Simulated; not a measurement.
**Molecular dynamics of BN2H5 (part 1 of 6)**

The run: molecular dynamics of BN2H5. Method and program: RKS B3LYP-D4/6-31G*.

It belongs to a series of runs on one base structure; here: dynamics from the start. Figures and captions count atoms from 1; the log counts them from 0 in places.

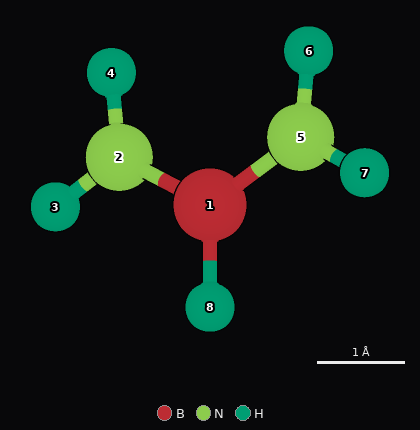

*The structure as given in the input (ball-and-stick view, seen at a tilt; atoms are numbered from 1 in the order of the input).*

Input file
```yaml
crystal:
  periodic: [false, false, false]
  atoms:
    - { symbol: B, position_ang: [0.081826, 0.125473, 0.056161] }
    - { symbol: "N", position_ang: [0.02481, -0.15284, 1.443483] }
    - { symbol: H, position_ang: [-0.836326, -0.096394, 1.963456] }
    - { symbol: H, position_ang: [0.818518, -0.422058, 2.007683] }
    - { symbol: "N", position_ang: [1.277917, 0.052876, -0.698443] }
    - { symbol: H, position_ang: [2.180423, -0.198806, -0.32042] }
    - { symbol: H, position_ang: [1.29853, 0.254795, -1.68532] }
    - { symbol: H, position_ang: [-0.9313, 0.436955, -0.5066] }
basis:
  gaussian: { orbitals: "6-31G*" }
hamiltonian:
  xc: b3lyp
  dispersion: d4
md:
  timestep: 0.5
  n_steps: 250
  ensemble: nvt_nose_hoover
  temperature: 1000.0
  initial_velocities: maxwell_boltzmann
  seed: 142211
  nose_hoover: { tau: 300.0, chain_length: 1 }
  temperature_schedule:
    - { n_steps: 62, end_temperature: 1000.0 }
    - { n_steps: 188, end_temperature: 250.0 }
```

Command:
```bash
dft run input.yaml --threads 1 --pin off --max-ram 2048MiB --backend cpu --events-out ev --progress --plain --runs-dir out
```

The program's output
```
Engine: dft, x86_64-unknown-linux-gnu
Functional definition: B3LYP
  parameter a0 = 0.2
  parameter ax = 0.72
  parameter ac = 0.81
  exchange = (1 - a0 - ax)*slater_x + ax*b88_x + a0*exact_x
  correlation = (1 - ac)*vwn_rpa_c + ac*lyp_c
654 factors; integrals over basis functions are off by at most 4.1e-4 eV
mean field evaluation 1: about -3731.1116 eV, gradient 6.7e1 eV
mean field evaluation 2: about -3724.2703 eV, gradient 8.6e1 eV
mean field evaluation 4: about -3739.8945 eV, gradient 1.8e0 eV
mean field evaluation 8: about -3739.8989 eV, gradient 3.3e-2 eV
mean field -3739.89893754 eV, -137.4387509599 hartree, gradient 2.5e-5 eV, S^2 0.000000; 0 other end points of the search recorded, 0 dependent functions left out
the calculation of the forces begins
reference -3739.89911206 eV, -137.4387573734 hartree; 12, 12 occupied and 43, 43 virtual orbitals, 654 factors
md step     0: t =     0.00 fs  T =  1000.0 K (target 1000.0 K)  F+E_penalty+E_count = -3740.03968831 eV  E_kin = 0.775560 eV  conserved = -3739.26412832 eV  (23 SCF iters)
these checks for a lower state are left out or cut short: starts, cluster_reference, orbital_swaps, neighbouring_geometries, increment
654 factors; integrals over basis functions are off by at most 4.5e-4 eV
mean field evaluation 16: about -3739.8648 eV, gradient 8.2e-3 eV
mean field -3739.86066160 eV, -137.4373443451 hartree, gradient 2.9e-5 eV, S^2 0.000000; 0 other end points of the search recorded, 0 dependent functions left out
the calculation of the forces begins
reference -3739.86083486 eV, -137.4373507125 hartree; 12, 12 occupied and 43, 43 virtual orbitals, 654 factors
md step     1: t =     0.50 fs  T =   952.0 K (target 1000.0 K)  F+E_penalty+E_count = -3740.00140411 eV  E_kin = 0.738332 eV  conserved = -3739.26307170 eV  (23 SCF iters, 3 dispersion substeps)
[... from here on the SCF iterations and repeated set-up lines of each step are left out, up to the last step ...]
md step     2: t =     1.00 fs  T =   824.1 K (target 1000.0 K)  F+E_penalty+E_count = -3739.90018192 eV  E_kin = 0.639111 eV  conserved = -3739.26107111 eV  (24 SCF iters, 3 dispersion substeps)
md step     3: t =     1.50 fs  T =   655.6 K (target 1000.0 K)  F+E_penalty+E_count = -3739.76716034 eV  E_kin = 0.508421 eV  conserved = -3739.25874041 eV  (25 SCF iters, 3 dispersion substeps)
md step     4: t =     2.00 fs  T =   493.4 K (target 1000.0 K)  F+E_penalty+E_count = -3739.63927920 eV  E_kin = 0.382660 eV  conserved = -3739.25662134 eV  (25 SCF iters, 3 dispersion substeps)
md step     5: t =     2.50 fs  T =   380.0 K (target 1000.0 K)  F+E_penalty+E_count = -3739.55003404 eV  E_kin = 0.294735 eV  conserved = -3739.25530372 eV  (25 SCF iters, 3 dispersion substeps)
md step     6: t =     3.00 fs  T =   341.5 K (target 1000.0 K)  F+E_penalty+E_count = -3739.52009515 eV  E_kin = 0.264864 eV  conserved = -3739.25523803 eV  (24 SCF iters, 3 dispersion substeps)
md step     7: t =     3.50 fs  T =   379.2 K (target 1000.0 K)  F+E_penalty+E_count = -3739.55050456 eV  E_kin = 0.294073 eV  conserved = -3739.25644240 eV  (24 SCF iters, 3 dispersion substeps)
md step     8: t =     4.00 fs  T =   469.3 K (target 1000.0 K)  F+E_penalty+E_count = -3739.62244546 eV  E_kin = 0.363972 eV  conserved = -3739.25849011 eV  (24 SCF iters, 3 dispersion substeps)
md step     9: t =     4.50 fs  T =   571.3 K (target 1000.0 K)  F+E_penalty+E_count = -3739.70379084 eV  E_kin = 0.443042 eV  conserved = -3739.26077325 eV  (24 SCF iters, 3 dispersion substeps)
md step    10: t =     5.00 fs  T =   639.9 K (target 1000.0 K)  F+E_penalty+E_count = -3739.75888679 eV  E_kin = 0.496267 eV  conserved = -3739.26265430 eV  (23 SCF iters, 3 dispersion substeps)
md step    11: t =     5.50 fs  T =   639.6 K (target 1000.0 K)  F+E_penalty+E_count = -3739.75934754 eV  E_kin = 0.496055 eV  conserved = -3739.26333851 eV  (23 SCF iters, 3 dispersion substeps)
md step    12: t =     6.00 fs  T =   560.8 K (target 1000.0 K)  F+E_penalty+E_count = -3739.69685073 eV  E_kin = 0.434954 eV  conserved = -3739.26195459 eV  (23 SCF iters, 3 dispersion substeps)
md step    13: t =     6.50 fs  T =   434.2 K (target 1000.0 K)  F+E_penalty+E_count = -3739.59521590 eV  E_kin = 0.336730 eV  conserved = -3739.25855488 eV  (23 SCF iters, 3 dispersion substeps)
md step    14: t =     7.00 fs  T =   324.6 K (target 1000.0 K)  F+E_penalty+E_count = -3739.50697574 eV  E_kin = 0.251768 eV  conserved = -3739.25528584 eV  (22 SCF iters, 3 dispersion substeps)
md step    15: t =     7.50 fs  T =   291.1 K (target 1000.0 K)  F+E_penalty+E_count = -3739.48062344 eV  E_kin = 0.225731 eV  conserved = -3739.25497927 eV  (25 SCF iters, 3 dispersion substeps)
md step    16: t =     8.00 fs  T =   339.4 K (target 1000.0 K)  F+E_penalty+E_count = -3739.52077439 eV  E_kin = 0.263228 eV  conserved = -3739.25764301 eV  (25 SCF iters, 3 dispersion substeps)
md step    17: t =     8.50 fs  T =   422.3 K (target 1000.0 K)  F+E_penalty+E_count = -3739.58788830 eV  E_kin = 0.327511 eV  conserved = -3739.26048595 eV  (23 SCF iters, 3 dispersion substeps)
md step    18: t =     9.00 fs  T =   484.7 K (target 1000.0 K)  F+E_penalty+E_count = -3739.63724102 eV  E_kin = 0.375895 eV  conserved = -3739.26147099 eV  (23 SCF iters, 3 dispersion substeps)
md step    19: t =     9.50 fs  T =   502.0 K (target 1000.0 K)  F+E_penalty+E_count = -3739.64994228 eV  E_kin = 0.389358 eV  conserved = -3739.26072835 eV  (24 SCF iters, 3 dispersion substeps)
md step    20: t =    10.00 fs  T =   483.0 K (target 1000.0 K)  F+E_penalty+E_count = -3739.63371027 eV  E_kin = 0.374562 eV  conserved = -3739.25931208 eV  (23 SCF iters, 3 dispersion substeps)
md step    21: t =    10.50 fs  T =   451.9 K (target 1000.0 K)  F+E_penalty+E_count = -3739.60831323 eV  E_kin = 0.350449 eV  conserved = -3739.25804804 eV  (24 SCF iters, 3 dispersion substeps)
md step    22: t =    11.00 fs  T =   432.7 K (target 1000.0 K)  F+E_penalty+E_count = -3739.59270176 eV  E_kin = 0.335601 eV  conserved = -3739.25730385 eV  (24 SCF iters, 3 dispersion substeps)
md step    23: t =    11.50 fs  T =   440.5 K (target 1000.0 K)  F+E_penalty+E_count = -3739.59856271 eV  E_kin = 0.341629 eV  conserved = -3739.25715688 eV  (23 SCF iters, 3 dispersion substeps)
md step    24: t =    12.00 fs  T =   478.6 K (target 1000.0 K)  F+E_penalty+E_count = -3739.62852314 eV  E_kin = 0.371212 eV  conserved = -3739.25755735 eV  (23 SCF iters, 3 dispersion substeps)
md step    25: t =    12.50 fs  T =   539.7 K (target 1000.0 K)  F+E_penalty+E_count = -3739.67667819 eV  E_kin = 0.418546 eV  conserved = -3739.25840507 eV  (22 SCF iters, 3 dispersion substeps)
md step    26: t =    13.00 fs  T =   607.2 K (target 1000.0 K)  F+E_penalty+E_count = -3739.73019999 eV  E_kin = 0.470944 eV  conserved = -3739.25955927 eV  (23 SCF iters, 3 dispersion substeps)
md step    27: t =    13.50 fs  T =   659.3 K (target 1000.0 K)  F+E_penalty+E_count = -3739.77177135 eV  E_kin = 0.511302 eV  conserved = -3739.26080767 eV  (24 SCF iters, 3 dispersion substeps)
md step    28: t =    14.00 fs  T =   672.8 K (target 1000.0 K)  F+E_penalty+E_count = -3739.78326088 eV  E_kin = 0.521830 eV  conserved = -3739.26180747 eV  (24 SCF iters, 3 dispersion substeps)
md step    29: t =    14.50 fs  T =   631.6 K (target 1000.0 K)  F+E_penalty+E_count = -3739.75143780 eV  E_kin = 0.489815 eV  conserved = -3739.26203770 eV  (24 SCF iters, 3 dispersion substeps)
md step    30: t =    15.00 fs  T =   536.0 K (target 1000.0 K)  F+E_penalty+E_count = -3739.67614467 eV  E_kin = 0.415691 eV  conserved = -3739.26090338 eV  (23 SCF iters, 3 dispersion substeps)
md step    31: t =    15.50 fs  T =   413.8 K (target 1000.0 K)  F+E_penalty+E_count = -3739.57869183 eV  E_kin = 0.320900 eV  conserved = -3739.25827084 eV  (23 SCF iters, 3 dispersion substeps)
md step    32: t =    16.00 fs  T =   318.7 K (target 1000.0 K)  F+E_penalty+E_count = -3739.50200541 eV  E_kin = 0.247162 eV  conserved = -3739.25534537 eV  (25 SCF iters, 3 dispersion substeps)
md step    33: t =    16.50 fs  T =   305.6 K (target 1000.0 K)  F+E_penalty+E_count = -3739.49093373 eV  E_kin = 0.236978 eV  conserved = -3739.25447876 eV  (25 SCF iters, 3 dispersion substeps)
md step    34: t =    17.00 fs  T =   389.1 K (target 1000.0 K)  F+E_penalty+E_count = -3739.55802185 eV  E_kin = 0.301792 eV  conserved = -3739.25677797 eV  (25 SCF iters, 3 dispersion substeps)
md step    35: t =    17.50 fs  T =   526.7 K (target 1000.0 K)  F+E_penalty+E_count = -3739.66832806 eV  E_kin = 0.408452 eV  conserved = -3739.26045710 eV  (25 SCF iters, 3 dispersion substeps)
md step    36: t =    18.00 fs  T =   647.8 K (target 1000.0 K)  F+E_penalty+E_count = -3739.76468616 eV  E_kin = 0.502425 eV  conserved = -3739.26288655 eV  (24 SCF iters, 3 dispersion substeps)
md step    37: t =    18.50 fs  T =   701.1 K (target 1000.0 K)  F+E_penalty+E_count = -3739.80616859 eV  E_kin = 0.543713 eV  conserved = -3739.26313204 eV  (24 SCF iters, 3 dispersion substeps)
md step    38: t =    19.00 fs  T =   674.3 K (target 1000.0 K)  F+E_penalty+E_count = -3739.78411289 eV  E_kin = 0.522976 eV  conserved = -3739.26186688 eV  (25 SCF iters, 3 dispersion substeps)
md step    39: t =    19.50 fs  T =   586.5 K (target 1000.0 K)  F+E_penalty+E_count = -3739.71419144 eV  E_kin = 0.454873 eV  conserved = -3739.26009870 eV  (25 SCF iters, 3 dispersion substeps)
md step    40: t =    20.00 fs  T =   469.4 K (target 1000.0 K)  F+E_penalty+E_count = -3739.62172383 eV  E_kin = 0.364068 eV  conserved = -3739.25847934 eV  (23 SCF iters, 3 dispersion substeps)
md step    41: t =    20.50 fs  T =   354.3 K (target 1000.0 K)  F+E_penalty+E_count = -3739.53118122 eV  E_kin = 0.274762 eV  conserved = -3739.25727636 eV  (25 SCF iters, 3 dispersion substeps)
md step    42: t =    21.00 fs  T =   265.1 K (target 1000.0 K)  F+E_penalty+E_count = -3739.46128699 eV  E_kin = 0.205623 eV  conserved = -3739.25654791 eV  (25 SCF iters, 3 dispersion substeps)
md step    43: t =    21.50 fs  T =   216.8 K (target 1000.0 K)  F+E_penalty+E_count = -3739.42351898 eV  E_kin = 0.168136 eV  conserved = -3739.25628859 eV  (25 SCF iters, 3 dispersion substeps)
md step    44: t =    22.00 fs  T =   214.5 K (target 1000.0 K)  F+E_penalty+E_count = -3739.42190729 eV  E_kin = 0.166329 eV  conserved = -3739.25650372 eV  (25 SCF iters, 3 dispersion substeps)
md step    45: t =    22.50 fs  T =   253.6 K (target 1000.0 K)  F+E_penalty+E_count = -3739.45295500 eV  E_kin = 0.196683 eV  conserved = -3739.25721979 eV  (24 SCF iters, 3 dispersion substeps)
md step    46: t =    23.00 fs  T =   319.8 K (target 1000.0 K)  F+E_penalty+E_count = -3739.50549374 eV  E_kin = 0.248050 eV  conserved = -3739.25842000 eV  (24 SCF iters, 3 dispersion substeps)
md step    47: t =    23.50 fs  T =   390.1 K (target 1000.0 K)  F+E_penalty+E_count = -3739.56145711 eV  E_kin = 0.302575 eV  conserved = -3739.25989528 eV  (23 SCF iters, 3 dispersion substeps)
md step    48: t =    24.00 fs  T =   438.1 K (target 1000.0 K)  F+E_penalty+E_count = -3739.59975693 eV  E_kin = 0.339747 eV  conserved = -3739.26106620 eV  (23 SCF iters, 3 dispersion substeps)
md step    49: t =    24.50 fs  T =   445.6 K (target 1000.0 K)  F+E_penalty+E_count = -3739.60550770 eV  E_kin = 0.345567 eV  conserved = -3739.26104440 eV  (24 SCF iters, 3 dispersion substeps)
md step    50: t =    25.00 fs  T =   418.4 K (target 1000.0 K)  F+E_penalty+E_count = -3739.58274579 eV  E_kin = 0.324515 eV  conserved = -3739.25938122 eV  (24 SCF iters, 3 dispersion substeps)
md step    51: t =    25.50 fs  T =   390.8 K (target 1000.0 K)  F+E_penalty+E_count = -3739.55914145 eV  E_kin = 0.303126 eV  conserved = -3739.25721130 eV  (23 SCF iters, 3 dispersion substeps)
md step    52: t =    26.00 fs  T =   402.7 K (target 1000.0 K)  F+E_penalty+E_count = -3739.56786955 eV  E_kin = 0.312287 eV  conserved = -3739.25682432 eV  (23 SCF iters, 3 dispersion substeps)
md step    53: t =    26.50 fs  T =   461.0 K (target 1000.0 K)  F+E_penalty+E_count = -3739.61515653 eV  E_kin = 0.357537 eV  conserved = -3739.25891216 eV  (24 SCF iters, 3 dispersion substeps)
md step    54: t =    27.00 fs  T =   529.9 K (target 1000.0 K)  F+E_penalty+E_count = -3739.67101705 eV  E_kin = 0.410938 eV  conserved = -3739.26143106 eV  (24 SCF iters, 3 dispersion substeps)
md step    55: t =    27.50 fs  T =   563.5 K (target 1000.0 K)  F+E_penalty+E_count = -3739.69775659 eV  E_kin = 0.436997 eV  conserved = -3739.26217778 eV  (24 SCF iters, 3 dispersion substeps)
md step    56: t =    28.00 fs  T =   544.9 K (target 1000.0 K)  F+E_penalty+E_count = -3739.68206941 eV  E_kin = 0.422606 eV  conserved = -3739.26095026 eV  (24 SCF iters, 3 dispersion substeps)
md step    57: t =    28.50 fs  T =   493.0 K (target 1000.0 K)  F+E_penalty+E_count = -3739.63978209 eV  E_kin = 0.382341 eV  conserved = -3739.25899277 eV  (24 SCF iters, 3 dispersion substeps)
md step    58: t =    29.00 fs  T =   442.0 K (target 1000.0 K)  F+E_penalty+E_count = -3739.59872784 eV  E_kin = 0.342770 eV  conserved = -3739.25756898 eV  (24 SCF iters, 3 dispersion substeps)
md step    59: t =    29.50 fs  T =   418.3 K (target 1000.0 K)  F+E_penalty+E_count = -3739.57994162 eV  E_kin = 0.324426 eV  conserved = -3739.25718309 eV  (24 SCF iters, 3 dispersion substeps)
md step    60: t =    30.00 fs  T =   430.1 K (target 1000.0 K)  F+E_penalty+E_count = -3739.58942596 eV  E_kin = 0.333561 eV  conserved = -3739.25758889 eV  (23 SCF iters, 3 dispersion substeps)
md step    61: t =    30.50 fs  T =   470.1 K (target 1000.0 K)  F+E_penalty+E_count = -3739.62103225 eV  E_kin = 0.364564 eV  conserved = -3739.25825270 eV  (25 SCF iters, 3 dispersion substeps)
md step    62: t =    31.00 fs  T =   524.8 K (target 1000.0 K)  F+E_penalty+E_count = -3739.66400951 eV  E_kin = 0.407046 eV  conserved = -3739.25881636 eV  (24 SCF iters, 3 dispersion substeps)
md step    63: t =    31.50 fs  T =   581.7 K (target 998.0 K)  F+E_penalty+E_count = -3739.70845502 eV  E_kin = 0.451126 eV  conserved = -3739.25925851 eV  (23 SCF iters, 3 dispersion substeps)
md step    64: t =    32.00 fs  T =   629.6 K (target 994.0 K)  F+E_penalty+E_count = -3739.74607258 eV  E_kin = 0.488319 eV  conserved = -3739.25976874 eV  (23 SCF iters, 3 dispersion substeps)
md step    65: t =    32.50 fs  T =   657.0 K (target 990.0 K)  F+E_penalty+E_count = -3739.76790736 eV  E_kin = 0.509521 eV  conserved = -3739.26049322 eV  (24 SCF iters, 3 dispersion substeps)
md step    66: t =    33.00 fs  T =   649.5 K (target 986.0 K)  F+E_penalty+E_count = -3739.76281114 eV  E_kin = 0.503746 eV  conserved = -3739.26126653 eV  (22 SCF iters, 3 dispersion substeps)
md step    67: t =    33.50 fs  T =   595.0 K (target 982.0 K)  F+E_penalty+E_count = -3739.72059088 eV  E_kin = 0.461436 eV  conserved = -3739.26144675 eV  (23 SCF iters, 3 dispersion substeps)
md step    68: t =    34.00 fs  T =   495.1 K (target 978.1 K)  F+E_penalty+E_count = -3739.64175878 eV  E_kin = 0.383942 eV  conserved = -3739.26018857 eV  (23 SCF iters, 3 dispersion substeps)
md step    69: t =    34.50 fs  T =   378.9 K (target 974.1 K)  F+E_penalty+E_count = -3739.54889452 eV  E_kin = 0.293853 eV  conserved = -3739.25747924 eV  (23 SCF iters, 3 dispersion substeps)
md step    70: t =    35.00 fs  T =   299.1 K (target 970.1 K)  F+E_penalty+E_count = -3739.48457835 eV  E_kin = 0.231998 eV  conserved = -3739.25506937 eV  (23 SCF iters, 3 dispersion substeps)
md step    71: t =    35.50 fs  T =   299.5 K (target 966.1 K)  F+E_penalty+E_count = -3739.48491281 eV  E_kin = 0.232294 eV  conserved = -3739.25515422 eV  (24 SCF iters, 3 dispersion substeps)
md step    72: t =    36.00 fs  T =   378.8 K (target 962.1 K)  F+E_penalty+E_count = -3739.54879057 eV  E_kin = 0.293789 eV  conserved = -3739.25759086 eV  (22 SCF iters, 3 dispersion substeps)
md step    73: t =    36.50 fs  T =   493.2 K (target 958.1 K)  F+E_penalty+E_count = -3739.63990156 eV  E_kin = 0.382471 eV  conserved = -3739.26008945 eV  (22 SCF iters, 3 dispersion substeps)
md step    74: t =    37.00 fs  T =   593.8 K (target 954.1 K)  F+E_penalty+E_count = -3739.71889575 eV  E_kin = 0.460565 eV  conserved = -3739.26107775 eV  (24 SCF iters, 3 dispersion substeps)
md step    75: t =    37.50 fs  T =   656.9 K (target 950.1 K)  F+E_penalty+E_count = -3739.76738488 eV  E_kin = 0.509462 eV  conserved = -3739.26077334 eV  (24 SCF iters, 3 dispersion substeps)
md step    76: t =    38.00 fs  T =   683.1 K (target 946.1 K)  F+E_penalty+E_count = -3739.78690419 eV  E_kin = 0.529778 eV  conserved = -3739.26008768 eV  (24 SCF iters, 3 dispersion substeps)
md step    77: t =    38.50 fs  T =   683.2 K (target 942.2 K)  F+E_penalty+E_count = -3739.78639111 eV  E_kin = 0.529861 eV  conserved = -3739.25960531 eV  (24 SCF iters, 3 dispersion substeps)
md step    78: t =    39.00 fs  T =   666.6 K (target 938.2 K)  F+E_penalty+E_count = -3739.77319994 eV  E_kin = 0.516985 eV  conserved = -3739.25940300 eV  (24 SCF iters, 3 dispersion substeps)
md step    79: t =    39.50 fs  T =   638.7 K (target 934.2 K)  F+E_penalty+E_count = -3739.75134110 eV  E_kin = 0.495365 eV  conserved = -3739.25927491 eV  (25 SCF iters, 3 dispersion substeps)
md step    80: t =    40.00 fs  T =   604.1 K (target 930.2 K)  F+E_penalty+E_count = -3739.72408593 eV  E_kin = 0.468506 eV  conserved = -3739.25898501 eV  (22 SCF iters, 3 dispersion substeps)
md step    81: t =    40.50 fs  T =   570.1 K (target 926.2 K)  F+E_penalty+E_count = -3739.69714211 eV  E_kin = 0.442186 eV  conserved = -3739.25846261 eV  (25 SCF iters, 3 dispersion substeps)
md step    82: t =    41.00 fs  T =   548.0 K (target 922.2 K)  F+E_penalty+E_count = -3739.67935109 eV  E_kin = 0.425017 eV  conserved = -3739.25793746 eV  (25 SCF iters, 3 dispersion substeps)
md step    83: t =    41.50 fs  T =   547.8 K (target 918.2 K)  F+E_penalty+E_count = -3739.67902158 eV  E_kin = 0.424823 eV  conserved = -3739.25789776 eV  (24 SCF iters, 3 dispersion substeps)
md step    84: t =    42.00 fs  T =   569.8 K (target 914.2 K)  F+E_penalty+E_count = -3739.69684070 eV  E_kin = 0.441909 eV  conserved = -3739.25872996 eV  (24 SCF iters, 3 dispersion substeps)
```

The B3LYP-D4/6-31G* dynamics run behind this (8 atoms in its input) took 3 min of wall time on one thread of Intel Xeon 6975P-C (Granite Rapids), with a peak memory of 0.12 GiB. The host was shared, so the time is rough. The program was a development build.
